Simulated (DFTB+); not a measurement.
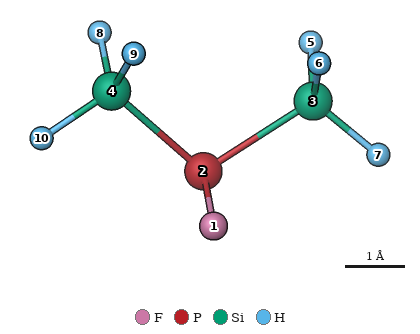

Figure 1. The structure as given in the input (ball-and-stick view, seen at a tilt; atoms are numbered from 1 in the order of the input). Bond lengths as drawn: F–P 1.66 Å, H–Si 1.46 to 1.47 Å and P–Si 2.25 Å.

Run report: Si₂PH₆F, single-point calculation

The run: single-point calculation of Si₂PH₆F. Method and program: GFN1-xTB, R-SCC, dispersion built in, COSMO solvent thf (DFTB+ 25.1).

The geometry comes from this level: GFN2-xTB.

### Input file (dftb_in.hsd)
```
Geometry = {
  TypeNames = {
    "F" "P" "Si" "H"
  }
  TypesAndCoordinates [Angstrom] = {
    1 2.143880 -0.294650 -0.011200
    2 0.727200 -0.693260 -0.777250
    3 -0.021970 1.410680 -1.063690
    3 -0.392670 -1.358730 1.058810
    4 -1.362690 1.260390 -1.625730
    4 -0.074840 2.190800 0.175390
    4 0.883700 2.055840 -2.013550
    4 -1.746660 -1.645670 0.589350
    4 -0.426630 -0.355830 2.126320
    4 0.270680 -2.569580 1.541550
  }
}
Hamiltonian = xTB {
  Method = "GFN1-xTB"
  Solvation = Cosmo {
    Solvent = fromName {
      "thf"
    }
    RadiiScaling = {
      F = 1.1
      P = 1.1
      Si = 1.1
      H = 1.1
    }
    AngularGrid = 302
    FreeEnergyShift [kcal/mol] = 0.0
    Solver = DomainDecomposition {
      MaxMoment = 10
      Accuracy = 1e-08
    }
  }
}
Options = {
  WriteResultsTag = Yes
}
InputVersion = 25.1
```

Launch command:
```bash
dftb+ > dftb.out
```

### Output
```
|  DFTB+ development version (commit: a23bfb2)

Reading input file 'dftb_in.hsd'
Parser version: 14

--------------------------------------------------------------------------------

Processed input in HSD format written to 'dftb_pin.hsd'

Starting initialization...
--------------------------------------------------------------------------------
OpenMP threads:              1
Chosen random seed:          1040071809
Current stacksize:           unlimited
Mode:                        Static calculation
Self consistent charges:     Yes
SCC-tolerance:                 0.100000E-04
Max. scc iterations:                    100
Shell resolved Hubbard:      Yes
Spin polarisation:           No
Nr. of up electrons:            13.000000
Nr. of down electrons:          13.000000
Periodic boundaries:         No
Electronic solver:           Relatively robust
Mixer:                       Broyden mixer
Mixing parameter:                  0.200000
Nr. of chrg. vec. in memory:            100
Max. SCC-cycles:                        100
tblite library version:      0.3.0
-> parametrization:          GFN1-xTB
-> repulsion:                Yes
-> dispersion:               Yes
-> halogen bonding:          Yes
-> electrostatics:           Yes
   -> isotropic:             Yes
   -> anisotropic:           No
   -> third-order:           Yes
Electronic temperature:              0.950045E-03 H      0.258520E-01 eV
Initial charges:             Set automatically (system chrg:   0.000E+00)
Included shells:             F:  s, p
                             P:  s, p, d
                            Si:  s, p, d
                             H:  s, s2
Solvation:                   conductor like screening model
Dielectric constant:           1.000000E+01
Free energy shift:             0.000000E+00 H      0.000000E+00 eV
Grid points:                   3.020000E+03 total           302 per atom
Solver:                      domain decomposition
SASA model:                  No
Solvated fields rescaled:    Yes
Extra options:
                             Mulliken analysis

--------------------------------------------------------------------------------

***  Geometry step: 0

 iSCC Total electronic   Diff electronic      SCC error
    1   -0.14798250E+02    0.00000000E+00    0.78350792E+00
    2   -0.14830920E+02   -0.14798250E+02    0.60666224E+00
    3   -0.14844964E+02   -0.32669915E-01    0.23605246E+00
    4   -0.14843359E+02   -0.14044818E-01    0.13717620E+00
    5   -0.14846291E+02    0.16057846E-02    0.21764150E-01
    6   -0.14846652E+02   -0.29325126E-02    0.13091829E-02
    7   -0.14846652E+02   -0.36073023E-03    0.21074653E-02
    8   -0.14846653E+02    0.38632831E-06    0.47258160E-03
    9   -0.14846653E+02   -0.16742306E-05    0.12607597E-03
   10   -0.14846653E+02   -0.13839214E-06    0.45493332E-04
   11   -0.14846653E+02   -0.23070985E-08    0.78148485E-05

Total Energy:                      -14.7761550998 H         -402.0796 eV
Extrapolated to 0K:                -14.7761550998 H         -402.0796 eV
Total Mermin free energy:          -14.7761550998 H         -402.0796 eV
Force related energy:              -14.7761550998 H         -402.0796 eV

Cavity information written to dftbp.cosmo

--------------------------------------------------------------------------------
--------------------------------------------------------------------------------
SCC                                    +       1.13 ( 97.5%)       1.14 ( 97.5%)
Post-geometry optimisation             +       0.02 (  1.7%)       0.02 (  1.7%)
--------------------------------------------------------------------------------
Missing                                +       0.01 (  0.7%)       0.01 (  0.8%)
Total                                  =       1.16 (100.0%)       1.17 (100.0%)
--------------------------------------------------------------------------------
```

### File band.out
```
 KPT            1  SPIN            1  KWEIGHT    1.0000000000000000
     1    -23.5695  2.00000
     2    -20.1090  2.00000
     3    -17.3614  2.00000
     4    -17.0695  2.00000
     5    -15.4575  2.00000
     6    -15.4378  2.00000
     7    -15.2083  2.00000
     8    -13.0530  2.00000
     9    -13.0208  2.00000
    10    -13.0074  2.00000
    11    -12.9208  2.00000
    12    -11.5878  2.00000
    13    -10.9827  2.00000
    14     -7.8975  0.00000
    15     -6.0702  0.00000
    16     -5.9014  0.00000
    17     -5.5382  0.00000
    18     -4.9262  0.00000
    19     -4.8780  0.00000
    20     -4.1009  0.00000
    21     -3.4850  0.00000
    22     -3.2084  0.00000
    23     -2.5128  0.00000
    24     -1.9084  0.00000
    25     -1.8771  0.00000
    26     -1.8461  0.00000
    27     -1.5052  0.00000
    28     -1.4571  0.00000
    29     -1.4239  0.00000
    30     -0.5047  0.00000
    31      1.6758  0.00000
    32      4.6112  0.00000
    33      5.5944  0.00000
    34      6.1156  0.00000
    35      6.7303  0.00000
    36     17.0825  0.00000
    37     17.2657  0.00000
    38     31.4753  0.00000
    39     31.6572  0.00000
    40     36.0820  0.00000
    41     37.6648  0.00000
    42     39.6190  0.00000
    43     43.0024  0.00000
```

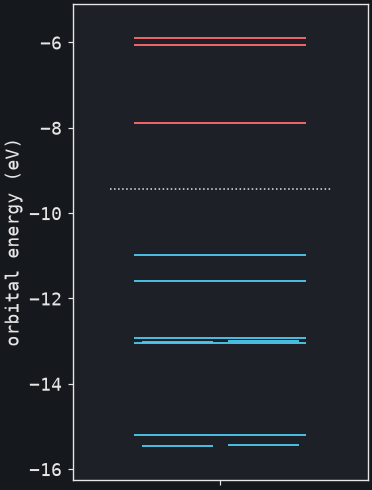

Figure 2. Orbital energies near the frontier; the dotted line parts filled from empty levels, and levels within 0.02 eV of each other stand side by side. Highest filled −10.98 eV, lowest empty −7.90 eV, 3.08 eV apart.

### Summary

- outcome: converged
- Mermin free energy: −14.776155 hartree
- solvation energy: −0.006236 hartree
- basis functions: 43
- HOMO: −10.98 eV
- LUMO: −7.90 eV
- dipole moment: 3.35 D
- hardware: 1 thread of Intel Xeon @ 2.50GHz (Skylake/Cascade Lake), 32 GiB of memory available, shared host
- wall time: 1.2 s
- peak memory: 0.073 GiB

Settings noted for this run: angular_grid.
